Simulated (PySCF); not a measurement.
# Two runs on AlH$_{2}$IO

System: AlH$_{2}$IO.
Method of the first run: RKS PBE-D4/def2-TZVPP, density fitting (PySCF 2.14.0).

The geometry comes from this level: PBE0-D4/def2-TZVP. Text and figures count atoms from 1; the logs count them from 0 in places.

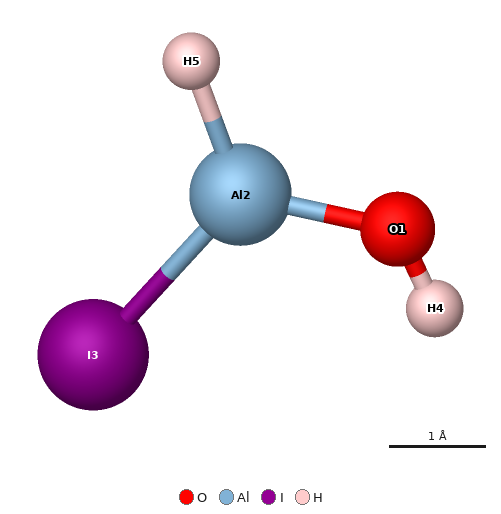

The structure as given in the input (ball-and-stick view, seen at a tilt; atoms are numbered from 1 in the order of the input). Sticks mark near contacts.

**The input, the first run**
```python
import json, numpy as np
from pyscf import gto, scf, dft, mp, cc
EV, BOHR = 27.211386245988, 0.529177210903
mol = gto.M(atom="""
O -1.581141 0.548385 -0.194757
Al -0.019506 0.095325 0.248520
I 0.512511 -2.301884 0.540821
H -2.292644 -0.072435 -0.344905
H 1.061839 1.207310 0.465708
""", basis="def2-tzvpp", ecp={"I": "def2-svp"}, charge=0, spin=0, max_memory=4335, verbose=0)
def mean_field(mol, dm=None):
    mf = dft.RKS(mol, xc="pbe").density_fit()
    mf.conv_tol = 1e-9; mf.grids.level = 4
    mf.kernel(dm0=dm)
    if not mf.converged: mf = mf.newton().run(mf.mo_coeff, mf.mo_occ)
    assert mf.converged
    return mf
def d4(mol):
    from pyscf.dispersion.dftd4 import DFTD4Dispersion
    real = gto.M(atom=[(mol.atom_pure_symbol(i), mol.atom_coord(i)) for i in range(5)], unit='B', charge=mol.charge, spin=None, basis='def2-svp', verbose=0)
    r = DFTD4Dispersion(real, xc="pbe", atm=True).get_dispersion(grad=True); return r["energy"], r["gradient"]
def energy_and_gradient(mol, dm=None):
    mf = mean_field(mol, dm); e, g = d4(mol)
    return mf, (mf.e_tot + e) * EV, (mf.nuc_grad_method().kernel()[:5] + g) * EV / BOHR
out = {}
mf = mean_field(mol); e = d4(mol)[0]
out.update(energy=(mf.e_tot + e) * EV, converged=True, dispersion=e * EV)
out['s2'] = mf.spin_square()[0]; out['nelec'] = mol.nelec
print(f"Total energy {out['energy']:.6f} eV, <S^2> {out['s2']:.4f}")
json.dump(out, open("out.json", "w"), default=float)
```

Command:
```bash
OMP_NUM_THREADS=2 python run.py
```

Hardware: 2 threads of Oxide Virtual Turin-like, 27 GiB of memory available, shared host.

**Output (the first run)**
```
Total energy -16775.589481 eV, <S^2> 0.0000
```

The input of the second run differs as follows (lines with − go, lines with + come):
```diff
-    mf = dft.RKS(mol, xc="pbe").density_fit()
+    mf = dft.RKS(mol, xc="pbe0").density_fit()
-    r = DFTD4Dispersion(real, xc="pbe", atm=True).get_dispersion(grad=True); return r["energy"], r["gradient"]
+    r = DFTD4Dispersion(real, xc="pbe0", atm=True).get_dispersion(grad=True); return r["energy"], r["gradient"]
```

What does this change do to the results?

The total energies belong to different models, so their difference says nothing on which is more stable or more accurate. The functional changes from PBE to PBE0.

**Output (the second run)**
```
Total energy -16776.940860 eV, <S^2> 0.0000
```

**The two runs side by side**

| quantity | the first run | the second run |
| --- | --- | --- |
| outcome | converged | converged |
| total energy (hartree) | −616.491543 | −616.541205 |
| basis functions | 151 | 151 |
| wall time (shared host) | 12 s | 12 s |
